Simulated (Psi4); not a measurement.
# ZnH2O2: excited-state calculation (part 1 of 2)

ZnH2O2 (Zn(OH)2), computed with EOM-CCSD/DZVP, RHF (Psi4 1.11).

The geometry comes from this level: GFN2-xTB.

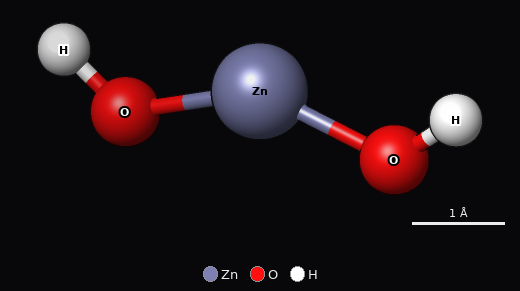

Figure 1. The structure as given in the input (ball-and-stick view, seen at a tilt). Sticks mark near contacts.

**Input (calc.in)**
```
memory 1600 MB

molecule {
  0 1
  Zn     0.151180     0.093360    -0.007670
  O     -0.469700     0.242230     1.575290
  H     -0.047260     0.755810     2.260590
  O     -0.110550    -0.605090    -1.542060
  H      0.476330    -0.486310    -2.286150
  symmetry c1
}

set {
  basis               DZVP
  reference           rhf
  scf_type            pk
  freeze_core         -2
  roots_per_irrep     [3]
  s_orthogonalization partialcholesky
}

energy("eom-ccsd")
```

Command:
```bash
psi4 -i calc.in -o calc.out -n 1
```

**The program's output**
```
Psi4 1.11 release

   => Loading Basis Set <=

    Name: DZVP
    Role: ORBITAL
    Keyword: BASIS

         ---------------------------------------------------------
                                   SCF
                              RHF Reference
                        1 Threads,   1525 MiB Core
         ---------------------------------------------------------

  ==> Geometry <==

    Molecular point group: c1
    Full point group: C1

    Geometry (in Angstrom), charge = 0, multiplicity = 1:

       Center              X                  Y                   Z               Mass
    ------------   -----------------  -----------------  -----------------  -----------------
         ZN           0.142846011910     0.088906837068    -0.007827395674    63.929142010000
         O           -0.478033988090     0.237776837068     1.575132604326    15.994914619570
         H           -0.055593988090     0.751356837068     2.260432604326     1.007825032230
         O           -0.118883988090    -0.609543162932    -1.542217395674    15.994914619570
         H            0.467996011910    -0.490763162932    -2.286307395674     1.007825032230

  Running in c1 symmetry.

  Rotational constants: A =      2.85841  B =      0.17592  C =      0.16572 [cm^-1]
  Rotational constants: A =  85692.88022  B =   5274.00338  C =   4968.23338 [MHz]
  Nuclear repulsion =  183.723740984777663

  Charge       = 0
  Multiplicity = 1
  Electrons    = 48
  Nalpha       = 24
  Nbeta        = 24

  ==> Algorithm <==

  SCF Algorithm Type is PK.
  DIIS enabled.
  MOM disabled.
  Fractional occupation disabled.
  Guess Type is SAD.
  Energy threshold   = 1.00e-08
  Density threshold  = 1.00e-08
  Integral threshold = 1.00e-12

  ==> Primary Basis <==

  Basis Set: DZVP
    Blend: DZVP
    Number of shells: 26
    Number of basis functions: 56
    Number of Cartesian functions: 60
    Spherical Harmonics?: true
    Max angular momentum: 2

  ==> Integral Setup <==

  Using in-core PK algorithm.
   Calculation information:
      Number of atoms:                   5
      Number of AO shells:              26
      Number of primitives:             69
      Number of atomic orbitals:        60
      Number of basis functions:        56

      Integral cutoff                 1.00e-12
      Number of threads:                 1

  Performing in-core PK
  Using 2548812 doubles for integral storage.
  We computed 57080 shell quartets total.
  Whereas there are 61776 unique shell quartets.

  ==> DiskJK: Disk-Based J/K Matrices <==

    J tasked:                  Yes
    K tasked:                  Yes
    wK tasked:                  No
    Memory [MiB]:             1144
    Schwarz Cutoff:          1E-12

    Proceeding with canonical orthogonalization in reduced basis.
  Minimum eigenvalue in the overlap matrix is 1.6354480447E-02.
  Reciprocal condition number of the overlap matrix is 4.3481574742E-03.

  ==> Pre-Iterations <==

  SCF Guess: Superposition of Atomic Densities via on-the-fly atomic UHF (no occupation information).

   -------------------------
    Irrep   Nso     Nmo
   -------------------------
     A         56      56
   -------------------------
    Total      56      56
   -------------------------

  ==> Iterations <==

                        Total Energy        Delta E     RMS |[F,P]|

   @RHF iter SAD: -1923.71948634199271   -1.92372e+03   0.00000e+00
   @RHF iter   1: -1927.65418852025778   -3.93470e+00   1.82847e-02 ADIIS/DIIS
   @RHF iter   2: -1928.16584068762040   -5.11652e-01   1.08468e-02 ADIIS/DIIS
   @RHF iter   3: -1928.30464134153885   -1.38801e-01   1.41413e-03 ADIIS/DIIS
   @RHF iter   4: -1928.30832408110587   -3.68274e-03   3.02703e-04 ADIIS/DIIS
   @RHF iter   5: -1928.30852963348252   -2.05552e-04   1.35122e-04 ADIIS/DIIS
   @RHF iter   6: -1928.30857723303689   -4.75996e-05   3.73928e-05 DIIS
   @RHF iter   7: -1928.30858364754909   -6.41451e-06   8.06408e-06 DIIS
   @RHF iter   8: -1928.30858400337252   -3.55823e-07   1.46849e-06 DIIS
   @RHF iter   9: -1928.30858401437649   -1.10040e-08   3.37777e-07 DIIS
   @RHF iter  10: -1928.30858401493583   -5.59339e-10   8.62441e-08 DIIS
   @RHF iter  11: -1928.30858401495470   -1.88720e-11   4.18577e-08 DIIS
   @RHF iter  12: -1928.30858401495925   -4.54747e-12   7.94483e-09 DIIS
  Energy and wave function converged.

  ==> Post-Iterations <==

    Orbital Energies [Eh]
    ---------------------

    Doubly Occupied:

       1A   -353.232257     2A    -44.298902     3A    -38.889317
       4A    -38.889230     5A    -38.883629     6A    -20.496702
       7A    -20.496689     8A     -5.658310     9A     -3.868766
      10A     -3.867538    11A     -3.867253    12A     -1.287229
      13A     -1.274923    14A     -0.824801    15A     -0.812694
      16A     -0.806807    17A     -0.805140    18A     -0.804220
      19A     -0.639098    20A     -0.599187    21A     -0.482391
      22A     -0.480750    23A     -0.477975    24A     -0.454242

    Virtual:

      25A      0.066617    26A      0.233835    27A      0.235853
      28A      0.251825    29A      0.305213    30A      0.413859
      31A      0.498794    32A      0.509206    33A      0.511869
      34A      0.642754    35A      0.669194    36A      0.696491
      37A      0.885796    38A      0.890817    39A      0.976967
      40A      0.977313    41A      1.004819    42A      1.144624
      43A      1.208626    44A      1.285742    45A      1.877550
      46A      1.880816    47A      2.058853    48A      2.111365
      49A      2.165073    50A      2.187328    51A      2.196479
      52A      2.316252    53A      2.470717    54A      2.473509
      55A      2.748900    56A      2.770682

    Final Occupation by Irrep:
              A
    DOCC [    24 ]
    NA   [    24 ]
    NB   [    24 ]

  @RHF Final Energy: -1928.30858401495925

   => Energetics <=

    Nuclear Repulsion Energy =            183.7237409847776632
    One-Electron Energy =               -3059.6685533657755514
    Two-Electron Energy =                 947.6362283660387220
    Total Energy =                      -1928.3085840149592514

Computation Completed

Properties will be evaluated at   0.000000,   0.000000,   0.000000 [a0]

Properties computed using the SCF density matrix

 Multipole Moments:

 ------------------------------------------------------------------------------------
     Multipole            Electronic (a.u.)      Nuclear  (a.u.)        Total (a.u.)
 ------------------------------------------------------------------------------------

 L = 1.  Multiply by 2.5417464519 to convert [e a0] to [Debye]
 Dipole X            :          1.7426963           -0.1465699            1.5961265
 Dipole Y            :          1.0839057           -0.0875545            0.9963512
 Dipole Z            :         -0.0953887            0.0049605           -0.0904282
 Magnitude           :                                                    1.8837497

 ------------------------------------------------------------------------------------

	total time  =          1 seconds =       0.02 minutes
 MINTS: Wrapper to libmints.

   Calculation information:
      Number of threads:                 1
      Number of atoms:                   5
      Number of AO shells:              26
      Number of SO shells:              26
      Number of primitives:             69
      Number of atomic orbitals:        60
      Number of basis functions:        56

      Number of irreps:                  1
      Integral cutoff                 1.00e-12
      Number of functions per irrep: [  56 ]

 OEINTS: Overlap, kinetic, potential, dipole, and quadrupole integrals
         stored in file 35.

      Computing two-electron integrals...done
      Computed 1171745 non-zero two-electron integrals.
        Stored in file 33.

	Wfn Parameters:
	--------------------
	Wavefunction         = CCSD
	Number of irreps     = 1
	Number of MOs        = 56
	Number of active MOs = 51
	AO-Basis             = NONE
	Semicanonical        = false
	Reference            = RHF
	Print Level          = 1

	IRREP	# MOs	# FZDC	# DOCC	# SOCC	# VIRT	# FZVR
	-----	-----	------	------	------	------	------
	 A	   56	    5	    19	    0	    32	    0
	Transforming integrals...
	IWL integrals will be deleted.
	(OO|OO)...
	Presorting SO-basis two-electron integrals.
	Sorting File: SO Ints (nn|nn) nbuckets = 1
	Constructing frozen core operators
	Starting first half-transformation.
	Sorting half-transformed integrals.
	First half integral transformation complete.
	Starting second half-transformation.
	Two-electron integral transformation complete.
	(OO|OV)...
	Starting second half-transformation.
	Two-electron integral transformation complete.
	(OO|VV)...
	Starting second half-transformation.
	Two-electron integral transformation complete.
	(OV|OO)...
	Starting first half-transformation.
	Sorting half-transformed integrals.
	First half integral transformation complete.
	Starting second half-transformation.
	Two-electron integral transformation complete.
	(OV|OV)...
	Starting second half-transformation.
	Two-electron integral transformation complete.
	(OV|VV)...
	Starting second half-transformation.
	Two-electron integral transformation complete.
	(VV|OO)...
	Starting first half-transformation.
	Sorting half-transformed integrals.
	First half integral transformation complete.
	Starting second half-transformation.
	Two-electron integral transformation complete.
	(VV|OV)...
	Starting second half-transformation.
	Two-electron integral transformation complete.
	(VV|VV)...
	Starting second half-transformation.
	Two-electron integral transformation complete.
	Frozen core energy     =  -1606.14333251109997

	Size of irrep 0 of <ab|cd> integrals:      1.049 (MW) /      8.389 (MB)
	Total:                                     1.049 (MW) /      8.389 (MB)

	Size of irrep 0 of <ia|bc> integrals:      0.623 (MW) /      4.981 (MB)
	Total:                                     0.623 (MW) /      4.981 (MB)

	Size of irrep 0 of tijab amplitudes:       0.370 (MW) /      2.957 (MB)
	Total:                                     0.370 (MW) /      2.957 (MB)

	Nuclear Rep. energy          =    183.72374098477766
	SCF energy                   =  -1928.30858401495925
	One-electron energy          =   -875.76855835253934
	Two-electron energy          =    369.87956586390214
	Reference energy             =  -1928.30858401495948

	total time  =          1 seconds =       0.02 minutes
            **************************
            *                        *
            *        CCENERGY        *
            *                        *
            **************************

    Nuclear Rep. energy (wfn)     =  183.723740984777663
    SCF energy          (wfn)     = -1928.308584014959251
    Reference energy    (file100) = -1928.308584014959479

    Input parameters:
    -----------------
    Wave function   =     CCSD
    Reference wfn   =     RHF
    Brueckner       =     No
    Memory (Mbytes) =     1600.0
    Maxiter         =     50
    R_Convergence   =     1.0e-07
    E_Convergence   =     1.0e-06
    Restart         =     Yes
    DIIS            =     Yes
    AO Basis        =     NONE
    ABCD            =     NEW
    Cache Level     =     2
    Cache Type      =     LOW
    Print Level     =     1
    Num. of threads =     1
    # Amps to Print =     10
    Print MP2 Amps? =     No
    Analyze T2 Amps =     No
    Print Pair Ener =     No
    Local CC        =     No
    SCS-MP2         =     False
    SCSN-MP2        =     False
    SCS-CCSD        =     False

MP2 correlation energy -0.4559763358835169
                Solving CC Amplitude Equations
                ------------------------------
  Iter             Energy              RMS        T1Diag      D1Diag    New D1Diag    D2Diag
  ----     ---------------------    ---------   ----------  ----------  ----------   --------
     0        -0.455976335883517    0.000e+00    0.000000    0.000000    0.000000    0.125089
     1        -0.437044566706090    8.911e-02    0.012420    0.051504    0.051504    0.122344
     2        -0.452506880551235    3.314e-02    0.011647    0.050914    0.050914    0.129390
     3        -0.456599095380390    1.601e-02    0.014344    0.066546    0.066546    0.134905
     4        -0.456675608253871    4.568e-03    0.015038    0.071305    0.071305    0.136745
     5        -0.456586866746867    2.043e-03    0.015332    0.073890    0.073890    0.137403
     6        -0.456600611413246    7.207e-04    0.015458    0.074962    0.074962    0.137575
     7        -0.456577897423921    2.449e-04    0.015484    0.075225    0.075225    0.137571
     8        -0.456570524021434    6.949e-05    0.015485    0.075265    0.075265    0.137560
     9        -0.456573484333559    2.290e-05    0.015486    0.075277    0.075277    0.137562
    10        -0.456572972570726    8.771e-06    0.015486    0.075280    0.075280    0.137562
    11        -0.456573107021520    2.742e-06    0.015485    0.075278    0.075278    0.137562
    12        -0.456573009668887    9.434e-07    0.015485    0.075279    0.075279    0.137563
    13        -0.456573009197009    3.791e-07    0.015485    0.075278    0.075278    0.137563
    14        -0.456572996163772    1.076e-07    0.015485    0.075278    0.075278    0.137563
    15        -0.456572999183399    4.968e-08    0.015485    0.075278    0.075278    0.137563

    Iterations converged.

    Largest TIA Amplitudes:
             15   0         0.0637274163
             16   3         0.0337186199
             13   0         0.0214362104
             11   7        -0.0188269561
              9   9        -0.0165845504
             12   0         0.0163932559
             15   5         0.0157529060
             12   8         0.0153315373
             13   5         0.0151822330
              8   6         0.0148509544

    Largest TIjAb Amplitudes:
     15  15   0   0        -0.0289760377
     18  18  13  13        -0.0251844502
     18  18  12  12        -0.0243053100
     16  18  13  12         0.0240884259
     18  16  12  13         0.0240884259
     17  17   0   0        -0.0240748780
     16  16  13  13        -0.0240371181
     16  18  12  13         0.0235407232
     18  16  13  12         0.0235407232
     16  16  12  12        -0.0221975631

    SCF energy       (wfn)                    = -1928.308584014959251
    Reference energy (file100)                = -1928.308584014959479

    Opposite-spin MP2 correlation energy      =   -0.325392492730356
    Same-spin MP2 correlation energy          =   -0.130583843153161
    Singles MP2 correlation energy            =   -0.000000000000000
    MP2 correlation energy                    =   -0.455976335883517
      * MP2 total energy                      = -1928.764560350842885

    Opposite-spin CCSD correlation energy     =   -0.344777689624998
    Same-spin CCSD correlation energy         =   -0.111795309558400
    Singles CCSD correlation energy           =    0.000000000000000
    CCSD correlation energy                   =   -0.456572999183399
      * CCSD total energy                     = -1928.765157014142915

			**************************
			*                        *
			*         CCHBAR         *
			*                        *
			**************************

	**********************************************************
	*  CCEOM: An Equation of Motion Coupled Cluster Program  *
	**********************************************************
```

The Psi4 run behind this (5 atoms in its input) took 39 s of wall time on one thread of AMD EPYC 7B13 (Zen 3). The host was shared, so the time is rough.
